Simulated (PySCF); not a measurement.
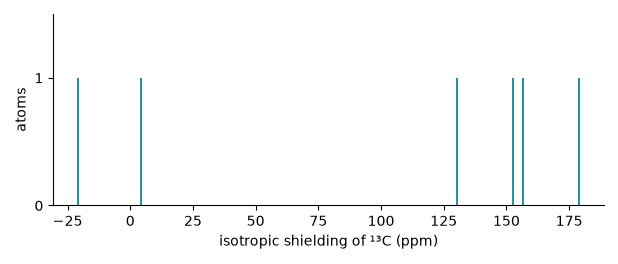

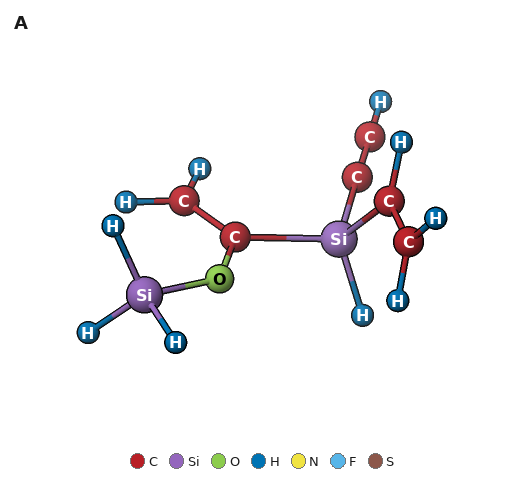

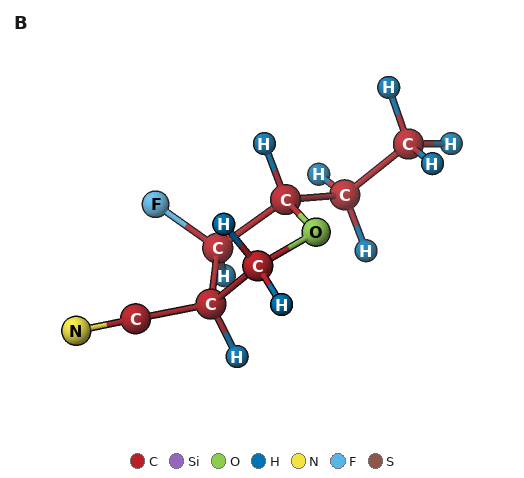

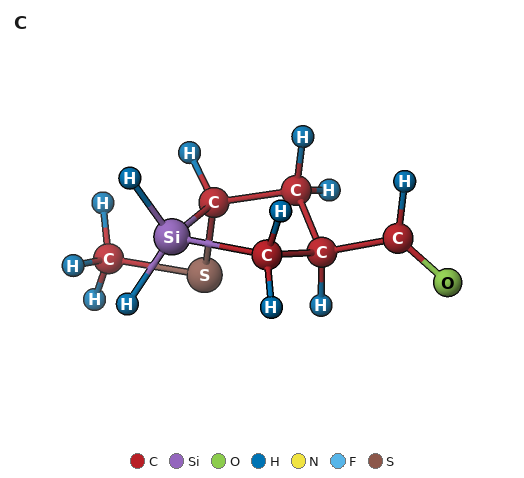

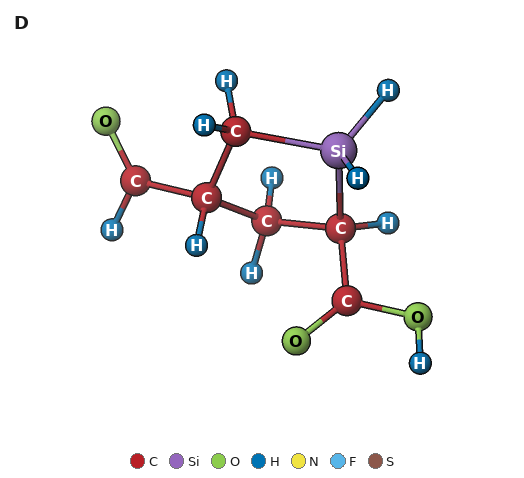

The sticks are computed shieldings of one of the molecules, for one fixed geometry (GFN2-xTB) with near-equal lines merged to their mean. Low shielding means a high chemical shift. Method: GIAO PBE0/pcSseg-1 NMR shielding, non-relativistic, gas phase (PySCF 2.14.0).

Match the spectrum to a structure.

D, `O=C[C@@H]1C[SiH2][C@@H](C(=O)O)C1`. Its 6 C atoms give lines at −20.8, 4.3, 130.3, 152.4, 156.6, 178.8 ppm.

The geometry is semi-empirical. Around Si such bond lengths and angles can be off by a tenth of an ångström or more and by several degrees, and values that hang on the shape move with them.

Cost: 4 timed runs behind this (PBE0/pcSseg-1 NMR shielding; inputs of 19 to 21 atoms) needed 46 to 78 s of wall time each, on one thread of Arm Neoverse N1 or Arm Neoverse V1. The hosts were shared with other jobs.
